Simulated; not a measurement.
# A free-standing Mn layer: magnetic order against temperature

A single flat layer of Mn atoms on a square lattice, 2.41 Å apart. Classical Heisenberg spins (768 of them), simulated by Monte Carlo with exchange couplings computed with PBE.

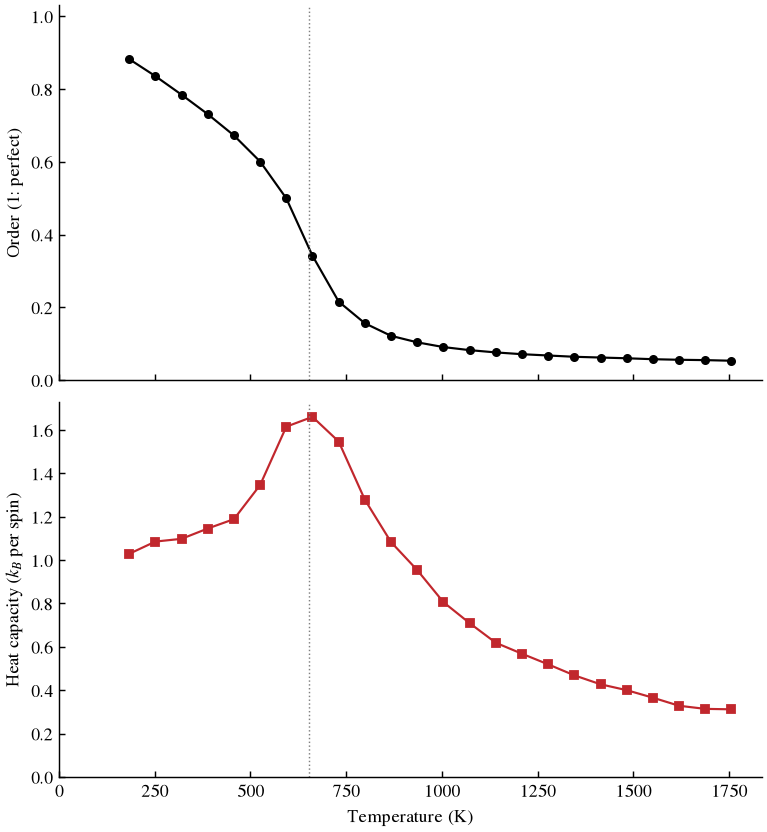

The heat capacity peaks near 652 K, where the antiferromagnetic order breaks down; the grid of temperatures makes this uncertain by some 68 K. Mean-field theory with the same couplings puts the transition at 1530 K, about 130 % higher, because it leaves out the fluctuations of neighbouring spins. Couplings and temperature belong to the order that was computed; the real material may order differently. Above the peak a little order remains because the simulated piece of crystal is finite, and the scatter of the points is statistical. Towards low temperature the heat capacity tends to one k_B per spin, not to zero: the spins are classical vectors. An easy axis is included, which keeps the order of thin layers alive above zero temperature.

This is a model lattice, made to study magnetism, not a known crystal.

Measured cost: 4.5 min on 4 threads of Arm Neoverse V1, shared host (SCF, exchange couplings and bands, from a saved state, PBE, spin-polarised, Mn, 2 atoms, k-mesh 9×18×1, cutoff 420 eV). The earlier runs whose files it reads are not counted.
